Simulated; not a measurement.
## Phonon calculation, with input and output: C2H4Si2

System: C2H4Si2, SMILES [SiH3]C1=[Si]=C1.
Method: RKS revPBE/cc-pVDZ.

It belongs to a series of runs on one base structure; here: vibrations at the highest image of the band. Figures and captions count atoms from 1; the log counts them from 0 in places.

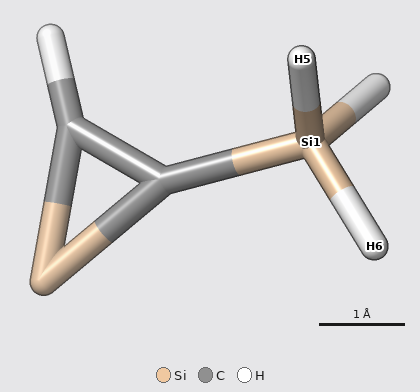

The structure as given in the input (stick view, seen at a tilt; atoms are numbered from 1 in the order of the input).

Input file:
```yaml
crystal:
  periodic: [false, false, false]
  atoms:
    - { symbol: Si, position_ang: [0.547138, 1.024488, 0.474244] }
    - { symbol: C, position_ang: [-0.331299, -0.281779, -0.571162] }
    - { symbol: Si, position_ang: [-1.196477, -0.936628, -2.120286] }
    - { symbol: C, position_ang: [-0.726181, -1.583966, -0.445495] }
    - { symbol: H, position_ang: [1.921247, 0.523021, 0.857245] }
    - { symbol: H, position_ang: [0.688665, 2.319466, -0.285897] }
    - { symbol: H, position_ang: [-0.248471, 1.27596, 1.735223] }
    - { symbol: H, position_ang: [-0.654622, -2.340573, 0.356119] }
basis:
  gaussian: { orbitals: cc-pVDZ }
hamiltonian:
  xc: revpbe
phonons: {}
```

Run on 1 thread of Arm Neoverse V1, 24 GiB of memory available, shared host.

Command:
```bash
dft run input.yaml --threads 1 --pin off --max-ram 2048MiB --backend cpu --events-out ev --progress --plain --runs-dir out
```

Log:
```
Engine: dft, aarch64-unknown-linux-gnu
Functional definition: revPBE
  parameter kappa = 1.245
  parameter beta = 0.06672455060314922
  exchange = pbe_x(kappa = kappa, mu = beta*pi^2/3)
  correlation = pbe_c(beta = beta)
1068 factors; their error is unknown
mean field evaluation 1: about -17879.3362 eV, gradient 5.4e1 eV
mean field evaluation 2: about -17822.3806 eV, gradient 1.3e2 eV
mean field evaluation 4: about -17887.7475 eV, gradient 9.9e0 eV
mean field evaluation 8: about -17888.1030 eV, gradient 2.0e-1 eV
mean field evaluation 16: about -17888.0758 eV, gradient 1.1e-4 eV
mean field -17888.07582653 eV, -657.3746616516 hartree, gradient 4.0e-5 eV, S^2 0.000000; 0 other end points of the search recorded, 0 dependent functions left out
the calculation of the forces begins
reference -17888.07587322 eV, -657.3746633677 hartree; 22, 22 occupied and 62, 62 virtual orbitals, 1068 factors
these checks for a lower state are left out or cut short: stability, starts, cluster_reference, orbital_swaps, neighbouring_geometries, increment
1068 factors; their error is unknown
mean field -17888.07574532 eV, -657.3746586671 hartree, gradient 1.3e-6 eV, S^2 0.000000; 0 other end points of the search recorded, 0 dependent functions left out
[... from here on the field's lines of each further geometry are left out, up to the last ...]
the calculation of the forces begins
reference -17888.07581232 eV, -657.3746611295 hartree; 22, 22 occupied and 62, 62 virtual orbitals, 1068 factors
these checks for a lower state are left out or cut short: stability, starts, cluster_reference, orbital_swaps, neighbouring_geometries, increment
1068 factors; their error is unknown
mean field -17888.07577633 eV, -657.3746598070 hartree, gradient 9.0e-7 eV, S^2 0.000000; 0 other end points of the search recorded, 0 dependent functions left out
the calculation of the forces begins
reference -17888.07582303 eV, -657.3746615232 hartree; 22, 22 occupied and 62, 62 virtual orbitals, 1068 factors
WARN: phonons: modes at or below zero, which the zero-point energy, F, S and C_V leave out: 1, the lowest at -69.64 cm⁻¹. A minimum has none, and a first-order saddle one
Total energy: -17888.07587322 eV, -657.3746633677 hartree
Atom 0 at     0.547138     1.024488     0.474244 Å, force     0.000745     0.002304     0.001151 eV/Å
Atom 1 at    -0.331299    -0.281779    -0.571162 Å, force    -0.002622    -0.008460     0.002660 eV/Å
Atom 2 at    -1.196477    -0.936628    -2.120286 Å, force     0.002846     0.008396    -0.000865 eV/Å
Atom 3 at    -0.726181    -1.583966    -0.445495 Å, force    -0.000866    -0.005892     0.003514 eV/Å
Atom 4 at     1.921247     0.523021     0.857245 Å, force    -0.000672     0.000453    -0.001207 eV/Å
Atom 5 at     0.688665     2.319466    -0.285897 Å, force    -0.000867    -0.001942    -0.001729 eV/Å
Atom 6 at    -0.248471     1.275960     1.735223 Å, force     0.000071     0.000681    -0.001333 eV/Å
Atom 7 at    -0.654622    -2.340573     0.356119 Å, force     0.001365     0.004459    -0.002191 eV/Å
Dipole moment:     0.047177    -0.052653     0.157909 e Å
Vibrations: -69.64 168.71 241.18 397.64 602.65 628.63 721.21 810.60 831.56 873.84 898.60 913.39 987.59 1492.10 2130.44 2140.89 2157.18 3070.30 cm⁻¹, zero-point energy 1.181973 eV
```

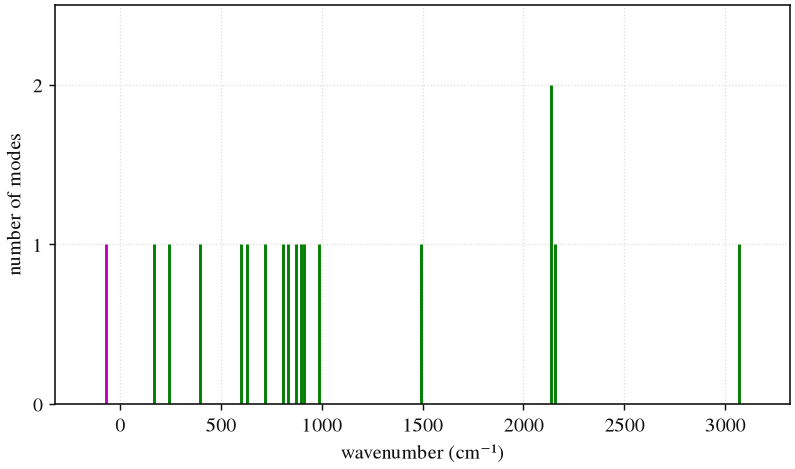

Harmonic vibrational wavenumbers from the force constants; neighbouring modes closer than 14 cm⁻¹ are counted in one stick, and imaginary ones are drawn at negative wavenumbers. 18 modes from 70i to 3070 cm⁻¹, 1 imaginary beyond 8i (70i cm⁻¹): not a clean minimum; so soft a mode can be a shallow saddle, an incomplete relaxation or noise of the force constants.

Key numbers:

| quantity | value |
| --- | --- |
| outcome | converged |
| total energy | −17888.0759 eV |
| mean-field energy | −17888.0759 eV |
| largest force (length of the vector) | 0.009 eV/Å |
| wall time | 73 s |
| peak memory | 0.12 GiB |
